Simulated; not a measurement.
## Single-point calculation, with input and output: BiB

The run: single-point calculation of BiB (P6₃mc, 4 atoms in the cell). Method and program: DFT, PBEsol, plane waves, PAW, no spin polarisation.

The structure was built on a prototype by a generator. The geometry comes from this level: r2SCAN. It belongs to a series of runs on one base structure; here: basis.ecutwfc = 750. Figures and captions count atoms from 1; the log counts them from 0 in places.

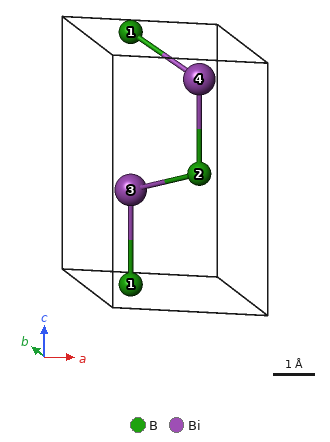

The input geometry (ball-and-stick view of the cell of the calculation, seen slightly off an axis; atoms are numbered from 1 in the order of the input). An atom can appear more than once, as a periodic image. Near neighbours in the periodic cell (some may lie outside the picture): B has 4 Bi at 2.37 to 2.39 Å; Bi has 4 B at 2.37 to 2.39 Å.

### Key numbers

```json
{"quantity": "outcome", "value": "converged"}
{"quantity": "space group (tolerance 0.01 Å)", "value": "P6₃mc (186)"}
{"quantity": "electrons treated", "value": "36"}
{"quantity": "free energy", "value": "−24786.1261 eV"}
{"quantity": "Fermi energy", "value": "10.619 eV"}
{"quantity": "band gap", "value": "0.05 eV"}
{"quantity": "pressure", "value": "−1.61 GPa"}
{"quantity": "largest force (length of the vector)", "value": "0.009 eV/Å"}
{"quantity": "hardware", "value": "4 threads of Arm Neoverse N1, 98 GiB of memory available, shared host"}
{"quantity": "wall time", "value": "3.3 s (CPU time 12 s)"}
{"quantity": "peak memory", "value": "0.45 GiB"}
```

### Remarks

Settings chosen away from the usual ones: basis.ecutwfc = 750. Spin–orbit coupling is left out, which matters for Bi.

### Input
```yaml
crystal:
  lattice:
    - [3.8655765066, 0.0, 0.0]
    - [-1.9327882533, 3.347687455, 0.0]
    - [0.0, 0.0, 6.3754468436]
  atoms:
    - { symbol: B, position: [0.3333333333, 0.6666666667, 0.0002433706] }
    - { symbol: B, position: [0.6666666667, 0.3333333333, 0.5002433706] }
    - { symbol: Bi, position: [0.3333333333, 0.6666666667, 0.3747566294] }
    - { symbol: Bi, position: [0.6666666667, 0.3333333333, 0.8747566294] }
kpoints:
  mp_grid: { grid: [6, 6, 4] }
hamiltonian:
  xc: pbesol
scf:
  occupations: { method: fermi_dirac, width: 0.02 }
  n_extra_bands: 5
output:
  forces: true
  stress: true
  eigenvalues: true
basis:
  ecutwfc: 750
```

Command:
```bash
dft run input.yaml --threads 4 --pin off --max-ram 3686MiB --backend cpu --events-out ev --progress --plain --runs-dir out
```

### What the program printed
```
scf.n_extra_bands = 5 over 18 filled bands (N_el = 36.0): the run solves 23 bands
Engine: dft, aarch64-unknown-linux-gnu
Pseudopotentials: kind: paw
Pseudopotential: B, paw, valence charge 3, recommended cutoff 420 eV (normal), B.paw
Pseudopotential: Bi, paw, valence charge 15, recommended cutoff 420 eV (normal), Bi.paw
Functional definition: PBEsol
  exchange = pbesol_x
  correlation = pbesol_c
Crystal: 4 atoms, lattice volume = 82.503 Å³
Basis set: ecut = 750 eV, 3851 PW (Γ), exchange–correlation on 72×72×120 points (8 copies of the dense FFT grid, shifted against one another)
Bands: 23, of which v1, the nominal top of the filled ones, is band 18 counted from 1 (17 counted from 0)
Symmetry: 12 space group operations
Space group: P63mc (ITA 186), of the structure as read, at distance tolerance 4.4e-5 Å
k-points: 21 of 144 (time reversal used)
Non-local potential: B, projectors of the file, l = 0: 2, l = 1: 2, l = 2: 1
Non-local potential: Bi, projectors of the file, l = 0: 2, l = 1: 2, l = 2: 2, l = 3: 2
PAW form: soft (Blöchl's): semilocal exchange-correlation on the pseudo side does not see the compensation charge
PAW frozen core: B, regenerated for the run's functional, and the local potential with it (the file was generated under x = pbe(κ = 0.804, μ = 0.2195149727645171), c = pbe(β = 0.06672455060314922))
PAW frozen core: Bi, regenerated for the run's functional, and the local potential with it (the file was generated under x = pbe(κ = 0.804, μ = 0.2195149727645171), c = pbe(β = 0.06672455060314922))
PAW one-centre angular grid: B, 110 points (default); XC on 64 Gauss nodes
PAW one-centre angular grid: Bi, 590 points (default); XC on 64 Gauss nodes
Initial density: superposition of atomic densities (neutral atoms: chi_scale 0, normalization atom), corrected by the library's trained network
Initial wavefunctions: pseudopotential atomic-orbital guess
Functional: x = pbesol(κ = 0.804, μ = 0.12345679012345678), c = pbesol(β = 0.046)
SCF iter   1: F=—  HF=-24786.142530 eV  |F-HF|=—  |Δ(HF+E_count)|=         —  Δρ=6.49e-3  dr2=5.71e-2  ethr=1.77e-3  ⟨swp⟩=6.3  Hψ=2474  notcnv=0
preconditioner: auto → Kerker (q_TF=auto, 2.376 Å⁻¹)  [metal: Δε(μ)=0.032 eV  Ē_g=18.466 eV  σ=0.020 eV  W_gap=0.36  n_scr=22 (ndim 8)  ℏωp=24.5 eV  f_vac=0.007  D(μ)=0.40/eV (n_scr^D=0)]
SCF iter   2: F=—  HF=-24786.128841 eV  |F-HF|=—  |Δ(HF+E_count)|=   1.37e-2  Δρ=3.01e-3  dr2=1.23e-2  ethr=1.58e-4  ⟨swp⟩=2.0  Hψ=740  notcnv=0  defer=16
SCF iter   3: F=—  HF=-24786.125974 eV  |F-HF|=—  |Δ(HF+E_count)|=   2.87e-3  Δρ=6.55e-4  dr2=5.13e-4  ethr=3.42e-5  ⟨swp⟩=2.1  Hψ=685  notcnv=0  defer=16
SCF iter   4: F=—  HF=-24786.126079 eV  |F-HF|=—  |Δ(HF+E_count)|=   1.04e-4  Δρ=2.32e-4  dr2=7.95e-5  ethr=1.42e-6  ⟨swp⟩=2.3  Hψ=603  notcnv=0  defer=16
SCF iter   5: F=—  HF=-24786.126060 eV  |F-HF|=—  |Δ(HF+E_count)|=   1.88e-5  Δρ=6.53e-5  dr2=5.45e-6  ethr=2.21e-7  ⟨swp⟩=2.0  Hψ=625  notcnv=0  defer=16
SCF iter   6: F=—  HF=-24786.126062 eV  |F-HF|=—  |Δ(HF+E_count)|=   2.76e-6  Δρ=1.58e-5  dr2=3.16e-7  ethr=1.51e-8  ⟨swp⟩=3.0  Hψ=843  notcnv=0  defer=16
SCF iter   7: F=-24786.126063 eV  HF=-24786.126063 eV  |F-HF|=2.73e-8  |Δ(HF+E_count)|=   3.82e-7  Δρ=5.36e-6  dr2=3.80e-8  ethr=2.78e-10  ⟨swp⟩=9.0  Hψ=2222  notcnv=0
SCF 1 converged in 7 iterations: F = -24786.126063 eV  dr2 = 3.80e-8
  greatest PAW one-centre occupation: 0.987 electrons in one spin orbital (limit 2), on the Bi atom at site 3 (counted from 0), in its partial waves of l = 2
```

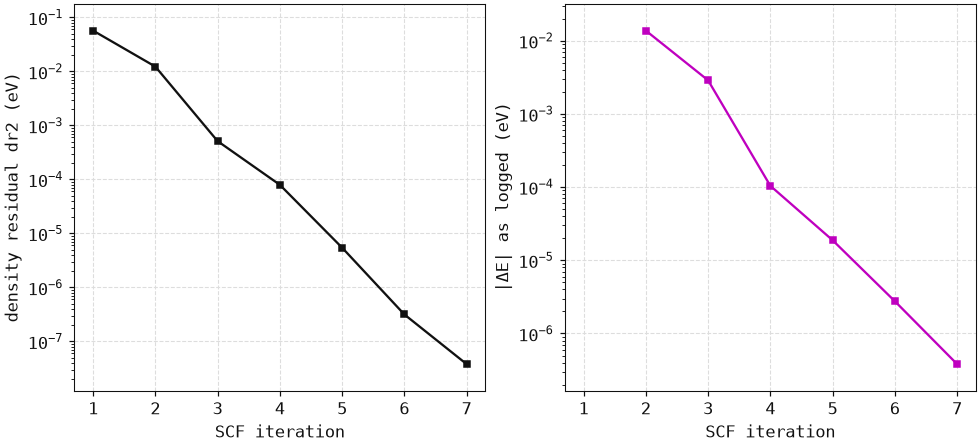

Convergence of the self-consistent field: density residual dr2 and size of the energy change against the SCF iteration. The residual falls at every step.

```
SCF converged after 7 iterations
Free energy (F): -24786.126063 eV
Harris-Foulkes:  -24786.126063 eV  (|F-HF|=2.73e-8)
Internal energy: -24786.125655 eV  (E = F + TS)
E sigma→0 (E₀):  -24786.125859 eV
Entropy (-TS):   -0.000408 eV (-0.102 meV/atom)
Fermi energy:    10.618611 eV
--- Per-component energies (eV) ---
  E_band       = -181.309379
  E_kinetic    = 696.466164
  E_local      = -3103.843935  (includes V_loc(G=0)·N_el)
  E_nonlocal   = 1147.903589
  E_hartree    = 1010.472545
  E_xc         = -359.001712
  E_vxc        = -358.027389  (∫ρ·V_xc dr)
  E_paw        = -21174.066844  (= ΣΔE_a)
  E_vpaw       = -584.751877  (= ΣTr[D̂ρ^β])
  E_aug_tail   = 0.000047  (compensation charges beyond the density's cutoff)
  E_ewald      = -3004.264436
  E_core_change = 0.208926  (= ΣΔE_core)
  E_smearing   = -0.000408  (= −TS)
  E_closure    = 0.000000  (closes the sum)
  Σ components = -24786.126063   (vs F -24786.126063, Δ=0.00e0)
--- Forces (eV/Å), atoms counted from 1 ---
  atom   1  B     -0.00000000     0.00000000    -0.00939385
  atom   2  B      0.00000000    -0.00000000    -0.00939385
  atom   3  Bi     0.00000000     0.00000000     0.00940885
  atom   4  Bi     0.00000000    -0.00000000     0.00940885
  max |Σ_I F_I| component: 3.00e-5 eV/Å
--- Stress (GPa, compression-positive) ---
       -1.458544      -0.000000       0.000000
       -0.000000      -1.458544       0.000000
        0.000000       0.000000      -1.906372
  P = ⅓ Tr σ = -1.6078 GPa (-16.078 kbar)
--- Band table (eV; the first three rows and the last of 21) ---
  k-point 0: bands = ["-12.6219", "-12.6164", "-12.6117", "-12.6117", "-12.5989", "-12.5989", "-12.5471", "-12.5471", "-12.5120", "-12.5120", "-3.7130", "-1.6749", "2.7700", "8.8566", "8.8566", "10.3506", "10.5842", "10.5842", "10.6352", "10.9481", "13.0802", "13.0802", "13.5084"]
  k-point 1: bands = ["-12.6209", "-12.6170", "-12.6110", "-12.6110", "-12.6017", "-12.6017", "-12.5408", "-12.5408", "-12.5162", "-12.5162", "-3.5149", "-2.1525", "3.6815", "8.2158", "9.0409", "9.0409", "10.2129", "10.2129", "10.8068", "11.8939", "13.4497", "13.4497", "13.7139"]
  k-point 2: bands = ["-12.6187", "-12.6187", "-12.6074", "-12.6074", "-12.6074", "-12.6074", "-12.5275", "-12.5275", "-12.5275", "-12.5275", "-2.9471", "-2.9471", "5.7338", "5.7338", "9.5496", "9.5496", "9.5496", "9.5496", "11.3113", "11.3113", "14.2009", "14.2009", "14.2009"]
  k-point 20: bands = ["-12.6183", "-12.6183", "-12.5758", "-12.5758", "-12.5661", "-12.5661", "-12.5322", "-12.5322", "-12.5234", "-12.5234", "-0.9142", "-0.9142", "2.8770", "2.8770", "5.6625", "5.6625", "8.2167", "8.2167", "11.9441", "11.9441", "14.5044", "14.5044", "15.4818"]
```
